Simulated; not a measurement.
# Mg2B: a trial structure relaxed

Where does Mg2B go from the start given, cubic Laves (C15) type (Fd-3m, No. 227)?

Method: DFT PBE, scalar-relativistic, plane waves, PAW.

## (1) The system as given

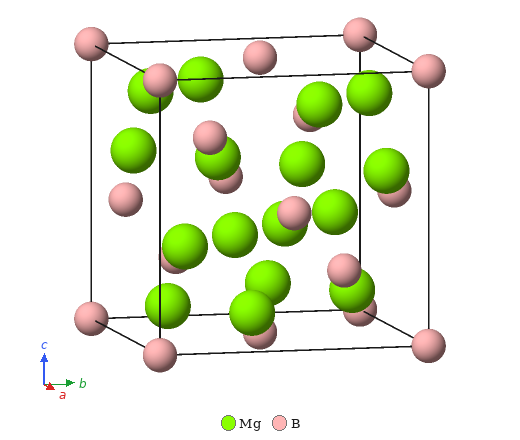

Start, viewed slightly off an axis; magnesium green, boron pink. Atoms on the faces are drawn again on the opposite ones. The cell drawn here is the conventional one.

Coordinates:

```
CELL_PARAMETERS angstrom
0.00000 3.53467 3.53467
3.53467 0.00000 3.53467
3.53467 3.53467 0.00000
ATOMIC_POSITIONS crystal
Mg 0.62500 0.62500 0.62500
Mg 0.12500 0.62500 0.62500
Mg 0.62500 0.62500 0.12500
Mg 0.62500 0.12500 0.62500
B 0.00000 0.00000 0.00000
B 0.25000 0.25000 0.25000
```

This is candidate A: cubic Laves (C15) type (Fd-3m, No. 227).

## (2) Quick check of gap, pressure and forces (candidate A)

input.yaml

```yaml
crystal:
  lattice:
    - [0.0, 3.5346718731, 3.5346718731]
    - [3.5346718731, 0.0, 3.5346718731]
    - [3.5346718731, 3.5346718731, 0.0]
  atoms:
    - { symbol: Mg, position: [0.625, 0.625, 0.625] }
    - { symbol: Mg, position: [0.125, 0.625, 0.625] }
    - { symbol: Mg, position: [0.625, 0.625, 0.125] }
    - { symbol: Mg, position: [0.625, 0.125, 0.625] }
    - { symbol: B, position: [0.0, 0.0, 0.0] }
    - { symbol: B, position: [0.25, 0.25, 0.25] }
basis:
  ecutwfc: 420
kpoints:
  mp_grid: { grid: [4, 4, 4] }
hamiltonian:
  xc: pbe
scf:
  occupations: { method: gaussian, width: 0.1 }
  lower_state_search: "off"
output:
  forces: true
  stress: true
  eigenvalues: true
```

The run is started by

```bash
$ dft run input.yaml --threads 1 --pin off --max-ram 2560MiB --backend cpu --events-out ev --progress --plain --runs-dir out
```

The log of the run, cut to the lines that bear on the results:

```text
[...]
SCF converged after 6 iterations
Free energy (F): -7997.735446 eV
[...]
E sigma→0 (E₀):  -7997.717277 eV
Entropy (-TS):   -0.036338 eV (-6.056 meV/atom)
Fermi energy:    7.343677 eV
[...]
--- Forces (eV/Å), atoms counted from 1 ---
  atom   1  Mg     0.00000000    -0.00000000     0.00000000
  atom   2  Mg     0.00000000    -0.00000000    -0.00000000
  atom   3  Mg     0.00000000    -0.00000000     0.00000000
  atom   4  Mg     0.00000000     0.00000000     0.00000000
  atom   5  B     -0.00000000    -0.00000000    -0.00000000
  atom   6  B      0.00000000    -0.00000000     0.00000000
[...]
--- Stress (GPa, compression-positive) ---
       15.824060      -0.000000      -0.000000
        0.000000      15.824060       0.000000
       -0.000000       0.000000      15.824060
  P = ⅓ Tr σ = 15.8241 GPa (158.241 kbar)
--- Band table (eV; the first three rows and the last of 8) ---
[...]
```

Run time: 0.72 s. Hardware: 1 thread of Intel Xeon 6975P-C (Granite Rapids), shared host; peak memory 0.37 GiB.

Read-out: pressure 15.8 GPa, largest force 0.00 eV/Å, gap on this mesh none (metal). Stress or forces are large, so a loose relaxation on a coarse mesh comes first.

## (3) A loose first relaxation (candidate A)

Changes to input.yaml since step 2:

```diff
@@ -25 +25,6 @@
   eigenvalues: true
+relax:
+  adjacent_minimum: "off"
+  f_tol: 0.04
+  max_steps: 70
+  cell: { stress_tol: 0.4 }
```

The run is started by

```bash
$ dft run input.yaml --threads 1 --pin off --max-ram 2560MiB --backend cpu --events-out ev --progress --plain --runs-dir out
```

The log of the run:

```text
Warning: RAYON_NUM_THREADS=1 ignored (pool sized by the plan → 1); use --threads N
Engine: dft, x86_64-unknown-linux-gnu
Pseudopotentials: kind: paw
Pseudopotential: Mg, paw, valence charge 10, recommended cutoff 420 eV (normal), Mg.paw
Pseudopotential: B, paw, valence charge 3, recommended cutoff 420 eV (normal), B.paw
Functional definition: PBE
  parameter kappa = 0.804
  parameter beta = 0.06672455060314922
  exchange = pbe_x(kappa = kappa, mu = beta*pi^2/3)
  correlation = pbe_c(beta = beta)
Crystal: 6 atoms, lattice volume = 88.324 Å³
Basis set: ecut = 420 eV, 1759 PW (Γ), exchange–correlation on 72×72×72 points (8 copies of the dense FFT grid, shifted against one another)
Bands: 29, of which v1, the nominal top of the filled ones, is band 23 counted from 1 (22 counted from 0)
Symmetry: 48 space group operations
Space group: Fd-3m (ITA 227), of the structure as read, at distance tolerance 4.5e-5 Å
k-points: 8 of 64
Non-local potential: Mg, projectors of the file, l = 0: 3, l = 1: 2, l = 2: 1
Non-local potential: B, projectors of the file, l = 0: 2, l = 1: 2, l = 2: 1
PAW form: soft (Blöchl's): semilocal exchange-correlation on the pseudo side does not see the compensation charge
PAW one-centre angular grid: Mg, 110 points (default); XC on 64 Gauss nodes
PAW one-centre angular grid: B, 110 points (default); XC on 64 Gauss nodes
Initial density: superposition of atomic densities (neutral atoms: chi_scale 0, normalization atom), corrected by the library's trained network
Initial wavefunctions: pseudopotential atomic-orbital guess
Functional: x = pbe(κ = 0.804, μ = 0.2195149727645171), c = pbe(β = 0.06672455060314922)
SCF iter   1: F=—  HF=-7997.742280 eV  |F-HF|=—  |Δ(HF+E_count)|=         —  Δρ=2.92e-3  dr2=2.40e-2  ethr=1.77e-3  ⟨swp⟩=5.4  Hψ=1004  notcnv=0  defer=1
preconditioner: auto → Kerker (q_TF=auto, 2.447 Å⁻¹)  [metal: Δε(μ)=0.009 eV  Ē_g=6.348 eV  σ=0.100 eV  W_gap=0.05  n_scr=14 (ndim 8)  ℏωp=14.8 eV  f_vac=0.000  D(μ)=7.48/eV (n_scr^D=88)]
SCF iter   2: F=—  HF=-7997.737613 eV  |F-HF|=—  |Δ(HF+E_count)|=   4.67e-3  Δρ=1.75e-3  dr2=8.33e-3  ethr=5.22e-5  ⟨swp⟩=1.0  Hψ=296  notcnv=0  defer=1
SCF iter   3: F=—  HF=-7997.735544 eV  |F-HF|=—  |Δ(HF+E_count)|=   2.07e-3  Δρ=4.75e-4  dr2=2.59e-4  ethr=1.81e-5  ⟨swp⟩=2.0  Hψ=270  notcnv=0  defer=1
SCF iter   4: F=—  HF=-7997.735466 eV  |F-HF|=—  |Δ(HF+E_count)|=   7.77e-5  Δρ=1.79e-4  dr2=3.09e-5  ethr=5.63e-7  ⟨swp⟩=2.4  Hψ=399  notcnv=0  defer=1
SCF iter   5: F=—  HF=-7997.735446 eV  |F-HF|=—  |Δ(HF+E_count)|=   2.02e-5  Δρ=3.73e-5  dr2=1.21e-6  ethr=6.72e-8  ⟨swp⟩=1.8  Hψ=284  notcnv=0  defer=1
SCF iter   6: F=-7997.735446 eV  HF=-7997.735446 eV  |F-HF|=2.22e-8  |Δ(HF+E_count)|=   2.60e-8  Δρ=6.24e-6  dr2=4.42e-8  ethr=2.17e-10  ⟨swp⟩=6.2  Hψ=1033  notcnv=0
SCF 1 converged in 6 iterations: F = -7997.735446 eV  dr2 = 4.42e-8
relax step   1: F+E_penalty+E_count = -7997.73544595 eV  Δ(F+E_penalty+E_count) = +0.000e0 eV  max|allowed force component| = 4.318e-17 eV/Å  Δτ_max = 0.0000 Å  P = +15.824 GPa  Ω = 88.324 Å³  (6 SCF iters, dr2 threshold 1.00e-7 eV, accepted)
Crystal: 6 atoms, lattice volume = 101.668 Å³
Basis set: ecut = 420 eV, 1989 PW (Γ), exchange–correlation on 72×72×72 points (8 copies of the dense FFT grid, shifted against one another)
Initial density: handed on by an earlier stage of this run
Initial wavefunctions: those handed on with the density
iter 1 solved again at ethr=3.84e-5 eV; its pass at ethr=3.10e-3 eV (dr2=1.77e-2 eV) is discarded
SCF iter   1: F=—  HF=-7998.596027 eV  |F-HF|=—  |Δ(HF+E_count)|=         —  Δρ=3.48e-3  dr2=1.74e-2  ethr=3.84e-5  ⟨swp⟩=1.2  Hψ=1262  notcnv=0
preconditioner: auto → Kerker (q_TF=auto, 2.390 Å⁻¹)  [metal: Δε(μ)=0.045 eV  Ē_g=5.796 eV  σ=0.100 eV  W_gap=0.25  n_scr=14 (ndim 8)  ℏωp=13.8 eV  f_vac=0.000  D(μ)=8.24/eV (n_scr^D=112)]
SCF iter   2: F=—  HF=-7998.589903 eV  |F-HF|=—  |Δ(HF+E_count)|=   6.12e-3  Δρ=2.30e-3  dr2=7.13e-3  ethr=3.79e-5  ⟨swp⟩=1.0  Hψ=232  notcnv=0
SCF iter   3: F=—  HF=-7998.587248 eV  |F-HF|=—  |Δ(HF+E_count)|=   2.65e-3  Δρ=5.17e-4  dr2=2.45e-4  ethr=1.55e-5  ⟨swp⟩=2.0  Hψ=271  notcnv=0
SCF iter   4: F=—  HF=-7998.587210 eV  |F-HF|=—  |Δ(HF+E_count)|=   3.87e-5  Δρ=1.42e-4  dr2=2.06e-5  ethr=5.33e-7  ⟨swp⟩=2.6  Hψ=460  notcnv=0
SCF iter   5: F=—  HF=-7998.587206 eV  |F-HF|=—  |Δ(HF+E_count)|=   3.75e-6  Δρ=3.51e-5  dr2=1.07e-6  ethr=4.47e-8  ⟨swp⟩=2.2  Hψ=399  notcnv=0
SCF iter   6: F=-7998.587206 eV  HF=-7998.587206 eV  |F-HF|=5.45e-8  |Δ(HF+E_count)|=   2.94e-7  Δρ=8.51e-6  dr2=6.79e-8  ethr=1.30e-9  ⟨swp⟩=5.6  Hψ=958  notcnv=0
SCF 2 converged in 6 iterations: F = -7998.587206 eV  dr2 = 6.79e-8
relax step   2: F+E_penalty+E_count = -7998.58720612 eV  Δ(F+E_penalty+E_count) = -8.518e-1 eV  max|allowed force component| = 1.380e-16 eV/Å  Δτ_max = 0.0000 Å  P = +5.758 GPa  Ω = 101.668 Å³  energy of the carried Pulay correction = -3.278e-3 eV  (6 SCF iters, dr2 threshold 6.00e-7 eV, accepted)
Crystal: 6 atoms, lattice volume = 111.259 Å³
Basis set: ecut = 420 eV, 2109 PW (Γ), exchange–correlation on 72×72×72 points (8 copies of the dense FFT grid, shifted against one another)
iter 1 solved again at ethr=2.39e-5 eV; its pass at ethr=3.10e-3 eV (dr2=1.10e-2 eV) is discarded
SCF iter   1: F=—  HF=-7998.793052 eV  |F-HF|=—  |Δ(HF+E_count)|=         —  Δρ=2.25e-3  dr2=1.10e-2  ethr=2.39e-5  ⟨swp⟩=1.0  Hψ=1113  notcnv=0
preconditioner: auto → Resta (q_TF=auto, 2.355 Å⁻¹)  ε∞=6.8  [insulator: Δε(μ)=0.151 eV  Ē_g=5.478 eV  σ=0.100 eV  W_gap=0.71  n_scr=26 (ndim 8)  ℏωp=13.2 eV  f_vac=0.000  D(μ)=5.24/eV (n_scr^D=58)  ε∞_Penn≈6.8]
SCF iter   2: F=—  HF=-7998.789749 eV  |F-HF|=—  |Δ(HF+E_count)|=   3.30e-3  Δρ=1.34e-3  dr2=3.17e-3  ethr=2.39e-5  ⟨swp⟩=1.8  Hψ=242  notcnv=0
SCF iter   3: F=—  HF=-7998.788627 eV  |F-HF|=—  |Δ(HF+E_count)|=   1.12e-3  Δρ=2.69e-4  dr2=1.07e-4  ethr=6.90e-6  ⟨swp⟩=2.0  Hψ=272  notcnv=0
SCF iter   4: F=—  HF=-7998.788618 eV  |F-HF|=—  |Δ(HF+E_count)|=   9.23e-6  Δρ=5.36e-5  dr2=3.48e-6  ethr=2.33e-7  ⟨swp⟩=2.0  Hψ=279  notcnv=0
SCF iter   5: F=-7998.788618 eV  HF=-7998.788618 eV  |F-HF|=4.83e-8  |Δ(HF+E_count)|=   4.34e-7  Δρ=1.33e-5  dr2=1.39e-7  ethr=1.30e-9  ⟨swp⟩=6.1  Hψ=1070  notcnv=0
SCF 3 converged in 5 iterations: F = -7998.788618 eV  dr2 = 1.39e-7
relax step   3: F+E_penalty+E_count = -7998.78861837 eV  Δ(F+E_penalty+E_count) = -2.014e-1 eV  max|allowed force component| = 5.493e-17 eV/Å  Δτ_max = 0.0000 Å  P = +1.309 GPa  Ω = 111.259 Å³  energy of the carried Pulay correction = -5.365e-3 eV  (5 SCF iters, dr2 threshold 6.00e-7 eV, accepted)
Crystal: 6 atoms, lattice volume = 114.432 Å³
Basis set: ecut = 420 eV, 2229 PW (Γ), exchange–correlation on 72×72×72 points (8 copies of the dense FFT grid, shifted against one another)
iter 1 solved again at ethr=2.51e-6 eV; its pass at ethr=3.10e-3 eV (dr2=1.16e-3 eV) is discarded
SCF iter   1: F=—  HF=-7998.802690 eV  |F-HF|=—  |Δ(HF+E_count)|=         —  Δρ=7.04e-4  dr2=1.15e-3  ethr=2.51e-6  ⟨swp⟩=1.0  Hψ=1145  notcnv=0
preconditioner: auto → Resta (q_TF=auto, 2.344 Å⁻¹)  ε∞=6.8  [insulator: Δε(μ)=0.179 eV  Ē_g=5.384 eV  σ=0.100 eV  W_gap=0.78  n_scr=26 (ndim 8)  ℏωp=13.0 eV  f_vac=0.000  D(μ)=4.28/eV (n_scr^D=26)  ε∞_Penn≈6.8]
SCF iter   2: F=—  HF=-7998.802359 eV  |F-HF|=—  |Δ(HF+E_count)|=   3.31e-4  Δρ=4.26e-4  dr2=3.52e-4  ethr=2.51e-6  ⟨swp⟩=1.6  Hψ=241  notcnv=0
SCF iter   3: F=—  HF=-7998.802236 eV  |F-HF|=—  |Δ(HF+E_count)|=   1.22e-4  Δρ=7.98e-5  dr2=1.05e-5  ethr=7.66e-7  ⟨swp⟩=2.0  Hψ=271  notcnv=0
SCF iter   4: F=-7998.802235 eV  HF=-7998.802235 eV  |F-HF|=6.00e-9  |Δ(HF+E_count)|=   1.38e-6  Δρ=1.58e-5  dr2=3.11e-7  ethr=1.30e-9  ⟨swp⟩=4.4  Hψ=1099  notcnv=0
SCF 4 converged in 4 iterations: F = -7998.802235 eV  dr2 = 3.11e-7
relax step   4: F+E_penalty+E_count = -7998.80223477 eV  Δ(F+E_penalty+E_count) = -1.362e-2 eV  max|allowed force component| = 7.334e-17 eV/Å  Δτ_max = 0.0000 Å  P = +0.153 GPa  Ω = 114.432 Å³  energy of the carried Pulay correction = -6.013e-3 eV  (4 SCF iters, dr2 threshold 6.00e-7 eV, accepted)
Basis set: ecut = 420 eV, 2229 PW (Γ), exchange–correlation on 80×80×80 points (8 copies of the dense FFT grid, shifted against one another)
Initial wavefunctions: pseudopotential atomic-orbital guess (no wavefunctions were taken with the density)
iter 1 solved again at ethr=1.36e-7 eV; its pass at ethr=3.10e-3 eV (dr2=6.24e-5 eV) is discarded
SCF iter   1: F=—  HF=-7998.816739 eV  |F-HF|=—  |Δ(HF+E_count)|=         —  Δρ=2.71e-4  dr2=1.66e-5  ethr=1.36e-7  ⟨swp⟩=3.0  Hψ=1572  notcnv=0
preconditioner: auto → Resta (q_TF=auto, 2.344 Å⁻¹)  ε∞=6.8  [insulator: Δε(μ)=0.181 eV  Ē_g=5.383 eV  σ=0.100 eV  W_gap=0.78  n_scr=26 (ndim 8)  ℏωp=13.0 eV  f_vac=0.000  D(μ)=4.22/eV (n_scr^D=26)  ε∞_Penn≈6.8]
SCF iter   2: F=—  HF=-7998.816870 eV  |F-HF|=—  |Δ(HF+E_count)|=   1.31e-4  Δρ=1.38e-4  dr2=2.27e-6  ethr=3.60e-8  ⟨swp⟩=3.0  Hψ=427  notcnv=0
SCF iter   3: F=—  HF=-7998.816924 eV  |F-HF|=—  |Δ(HF+E_count)|=   5.35e-5  Δρ=3.28e-5  dr2=2.26e-7  ethr=4.93e-9  ⟨swp⟩=3.0  Hψ=420  notcnv=0
SCF iter   4: F=-7998.816926 eV  HF=-7998.816926 eV  |F-HF|=1.55e-9  |Δ(HF+E_count)|=   2.65e-6  Δρ=1.56e-6  dr2=2.57e-9  ethr=8.35e-12  ⟨swp⟩=3.0  Hψ=931  notcnv=0
SCF 5 converged in 4 iterations: F = -7998.816926 eV  dr2 = 2.57e-9
relax step   5: F+E_penalty+E_count = -7998.81692627 eV  Δ(F+E_penalty+E_count) = -1.469e-2 eV  max|allowed force component| = 7.835e-17 eV/Å  Δτ_max = 0.0000 Å  P = +0.306 GPa  Ω = 114.432 Å³  stress off target by 3.06e-1 GPa  SCF on the basis re-selected at this cell (its energy is not comparable with the rows above)  (4 SCF iters)
basis re-selected at this cell: Δ(F+E_penalty+E_count) = -1.469e-2 eV, ΔP = +0.153 GPa vs the last step (what re-selecting the basis moved, of the pressure what is left beyond the Pulay correction that the steps carried, after the strain that the cell walked since its last selection, with what the two solves' SCF thresholds leave and, on support functions, any second-order correction that the steps lacked; it is no measure of the basis error at this ecutwfc). The dense FFT grid was sized anew with the basis: this SCF ran on 40×40×40 points, the steps before it on 36×36×36, so part of this shift can come from that change (see relax.cell in the input reference). This SCF's stress stands 3.06e-1 GPa from its target on what of the cell is left free (relax.cell.stress_tol is 4.00e-1 GPa) and its largest allowed force component is 7.84e-17 eV/Å (relax.f_tol is 4.00e-2 eV/Å): within both
SCF converged after 4 iterations
Free energy (F): -7998.816926 eV
Harris-Foulkes:  -7998.816926 eV  (|F-HF|=1.55e-9)
Internal energy: -7998.795811 eV  (E = F + TS)
E sigma→0 (E₀):  -7998.806369 eV
Entropy (-TS):   -0.021115 eV (-3.519 meV/atom)
Fermi energy:    4.950099 eV
--- Per-component energies (eV) ---
  E_band       = -1434.940754
  E_kinetic    = 369.722878
  E_local      = -7020.578739  (includes V_loc(G=0)·N_el)
  E_nonlocal   = 413.299376
  E_hartree    = 2564.807857
  E_xc         = -170.281822
  E_vxc        = -212.870189  (∫ρ·V_xc dr)
  E_paw        = -1324.880349  (= ΣΔE_a)
  E_vpaw       = -114.130748  (= ΣTr[D̂ρ^β])
  E_aug_tail   = -0.000008  (compensation charges beyond the density's cutoff)
  E_ewald      = -2830.885004
  E_smearing   = -0.021115  (= −TS)
  E_closure    = 0.000000  (closes the sum)
  Σ components = -7998.816926   (vs F -7998.816926, Δ=0.00e0)
--- Forces (eV/Å), atoms counted from 1 ---
  atom   1  Mg     0.00000000    -0.00000000    -0.00000000
  atom   2  Mg     0.00000000    -0.00000000    -0.00000000
  atom   3  Mg     0.00000000    -0.00000000     0.00000000
  atom   4  Mg     0.00000000    -0.00000000    -0.00000000
  atom   5  B     -0.00000000     0.00000000    -0.00000000
  atom   6  B      0.00000000     0.00000000     0.00000000
  max |Σ_I F_I| component: 8.67e-18 eV/Å
--- Stress (GPa, compression-positive) ---
        0.306380      -0.000000      -0.000000
       -0.000000       0.306380      -0.000000
       -0.000000      -0.000000       0.306380
  P = ⅓ Tr σ = 0.3064 GPa (3.064 kbar)
--- Band table (eV; the first three rows and the last of 8) ---
  k-point 0: bands = ["-70.6733", "-70.6561", "-70.6561", "-70.6561", "-37.5031", "-37.4544", "-37.4544", "-37.4544", "-37.4403", "-37.4403", "-37.3920", "-37.3920", "-37.3920", "-37.3555", "-37.3555", "-37.3555", "-2.8394", "1.5251", "2.7452", "4.4506", "4.4506", "4.4506", "4.6067", "4.6597", "4.6597", "4.6597", "7.2960", "7.2960", "7.2960"]
  k-point 1: bands = ["-70.6715", "-70.6579", "-70.6561", "-70.6561", "-37.4907", "-37.4498", "-37.4498", "-37.4491", "-37.4361", "-37.4361", "-37.3988", "-37.3988", "-37.3920", "-37.3735", "-37.3575", "-37.3575", "-2.4198", "0.7086", "1.8500", "3.7308", "3.8911", "3.8911", "4.6839", "5.0621", "5.0621", "6.8972", "6.9395", "6.9395", "9.2340"]
  k-point 2: bands = ["-70.6690", "-70.6604", "-70.6561", "-70.6561", "-37.4792", "-37.4473", "-37.4473", "-37.4284", "-37.4209", "-37.4209", "-37.4148", "-37.4148", "-37.4060", "-37.3920", "-37.3593", "-37.3593", "-1.4661", "-0.7970", "1.5825", "3.2152", "3.7407", "3.7407", "4.7037", "4.7037", "6.4312", "6.5809", "8.2332", "8.2332", "9.2167"]
  k-point 7: bands = ["-70.6647", "-70.6647", "-70.6561", "-70.6561", "-37.4511", "-37.4511", "-37.4400", "-37.4400", "-37.4197", "-37.4197", "-37.4177", "-37.4177", "-37.4001", "-37.4001", "-37.3665", "-37.3665", "-0.5899", "-0.5899", "0.6918", "0.6918", "4.5428", "4.5428", "4.5821", "4.5821", "7.6197", "7.6197", "8.9201", "8.9201", "9.4584"]
--- Relaxed structure (4 steps of the walk, 4 accepted, 1 SCFs on fresh bases) ---
  F+E_penalty+E_count = -7998.81692627 eV   max|allowed force component| = 7.835e-17 eV/Å   (the final SCF, on the basis selected at the relaxed cell)
  cell:  # Å, volume = 114.4325 Å³
    - [-5.413832784951559e-35, 3.853361571607757, 3.853361571607757]
    - [3.853361571607757, -7.006136545231436e-34, 3.853361571607757]
    - [3.853361571607757, 3.853361571607757, -1.1719355675659858e-33]
  atoms:
    - { symbol: Mg, position: [0.625, 0.625, 0.625] }
    - { symbol: Mg, position: [0.12499999999999989, 0.625, 0.625] }
    - { symbol: Mg, position: [0.625, 0.625, 0.12499999999999989] }
    - { symbol: Mg, position: [0.625, 0.12499999999999989, 0.625] }
    - { symbol: B, position: [1.4548735006833442e-34, -5.9865490483905414e-33, 8.184372905014541e-34] }
    - { symbol: B, position: [0.24999999999999997, 0.24999999999999997, 0.24999999999999997] }
```

Run time: 3.6 s. Hardware: 1 thread of Intel Xeon 6975P-C (Granite Rapids), shared host; peak memory 0.38 GiB.

Relaxation path:

| step | E - E(step 1) (eV/cell) | largest force component (eV/Å) | pressure (GPa) | volume (Å³) |
| --- | --- | --- | --- | --- |
| 1 | 0.0000 | 0.0000 | 15.82 | 88.32 |
| 2 | -0.8518 | 0.0000 | 5.76 | 101.67 |
| 3 | -1.0532 | 0.0000 | 1.31 | 111.26 |
| 4 | -1.0668 | 0.0000 | 0.15 | 114.43 |
| 5 | -1.0815 | 0.0000 | 0.31 | 114.43 |

Step 1 is the start. Step 5 repeats the geometry before it on a plane-wave basis chosen anew for that cell, so its energy need not be comparable with the rows above.

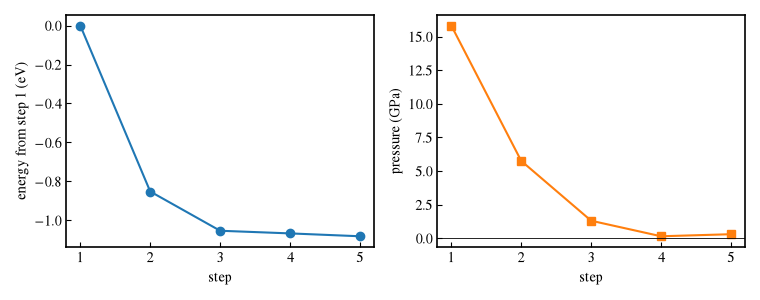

Energy and pressure along the relaxation.

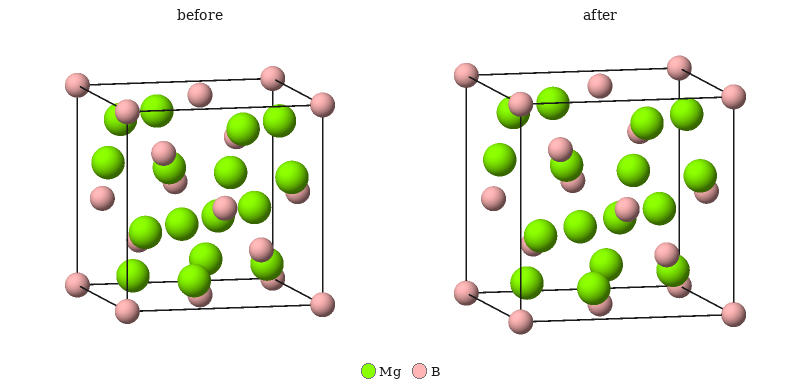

Before and after, at one scale.

Lengths and angles in the start's conventional setting:

|  | before | after | change |
| --- | --- | --- | --- |
| a (Å) | 7.069 | 7.707 | +9.0 % |
| b (Å) | 7.069 | 7.707 | +9.0 % |
| c (Å) | 7.069 | 7.707 | +9.0 % |
| volume (Å³/atom) | 14.72 | 19.07 | +29.6 % |
| shortest distance (Å) | 2.499 | 2.725 | +9.0 % |
| space group (0.01 Å) | Fd-3m | Fd-3m | same |

The run keeps the 48 symmetry operations of the start, so it could not have lowered the symmetry.

(Continued in part 2 of 4.)
